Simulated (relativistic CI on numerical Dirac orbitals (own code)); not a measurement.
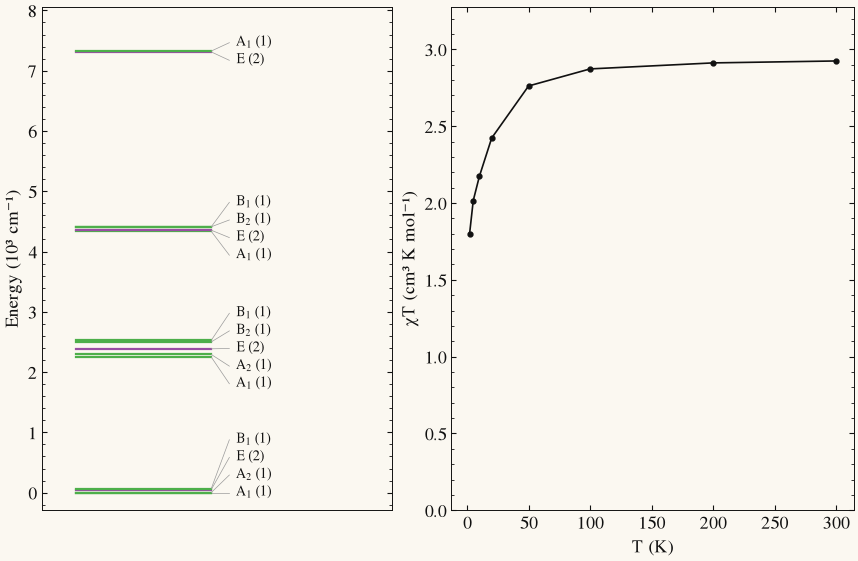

Mn³⁺ (3d⁴) in a field of D4h symmetry with 10Dq = 22,000, Ds = 1,360, Dt = −230 cm⁻¹. Labels give the double-group representation and, in brackets, the degeneracy; the lowest 15 of 160 levels are drawn. Computed by relativistic CI on Dirac orbitals, KLI exchange-only orbitals, Breit term, model QED, valence Slater integrals scaled by 0.9 (in-house radial CI code). One open-shell configuration in a parametric field without covalency; powder susceptibility by Van Vleck's formula.

Question: What are the ground level and the first gap?

Answer: The free ion's lowest level is ⁵D₀. The ground level is A₁, a singlet, with total spin S = 1.97 (from expectation values). The next level lies at 1.5 cm⁻¹ (A₂). The field lowers the ground state by 15,700 cm⁻¹ against the free ion. χT is 1.80 cm³ K mol⁻¹ at 2 K, 2.76 at 50 K and 2.92 at 300 K, an effective moment of 4.84 μB at room temperature.
